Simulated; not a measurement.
The system is RbH (model cell, started as NiAs type), space group P6_3/mmc.

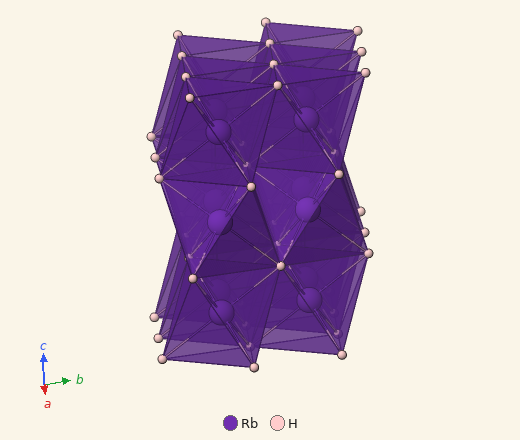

The structure (rubidium purple, hydrogen pink). 2×1×1 cells are drawn. Some periodic images of atoms are drawn too.

Symmetry: P6_3/mmc, No. 194, hexagonal system. The conventional cell has a = 4.072 Å, b = 4.072 Å, c = 7.236 Å, α = 90.00°, β = 90.00°, γ = 120.00°. Nearest to Rb lie 6 H at 2.97 Å. H has 6 Rb at 2.97 Å nearest. Farther neighbours are not listed.

```
Rb H
1.0
     4.07191    0.00000    0.00000
    -2.03595    3.52637    0.00000
     0.00000    0.00000    7.23617
Rb H
2 2
Direct
  0.00000 0.00000 0.00000
  0.00000 0.00000 0.50000
  0.33333 0.66667 0.25000
  0.66667 0.33333 0.75000
```

Method: DFT PBEsol, scalar-relativistic, plane waves, PAW. Run with cutoff 420 eV, 6×6×4 k-mesh, fixed occupations. The starting cell was built on a prototype and not taken from a measurement, so the phase need not exist.

**Question.** Give the high-frequency dielectric tensor at this level of theory.

With one main axis (hexagonal system), two principal values must be equal and the third, along that axis, is free. The principal values of the high-frequency dielectric tensor are 2.95, 2.95 and 2.98.

High-frequency dielectric tensor:

```
2.95 0.00 0.00
0.00 2.95 0.00
0.00 0.00 2.98
```

Cost of the run (DFPT phonons and Raman tensors, PBEsol, RbH, 4 atoms, k-mesh 6×6×4, cutoff 420 eV): 41 s of wall time on 4 threads of AMD EPYC 9R45 (Zen 5), shared host.

[Logs are printed without paths, hosts, clocks, repeated set-up lines and the standing remarks that a program may print on its own settings, such as how far it seeks lower states.]

[Hosts, paths, dates, database ids (printed as entryN), source tags and the programs' standing remarks are cut or masked in the printed files.]
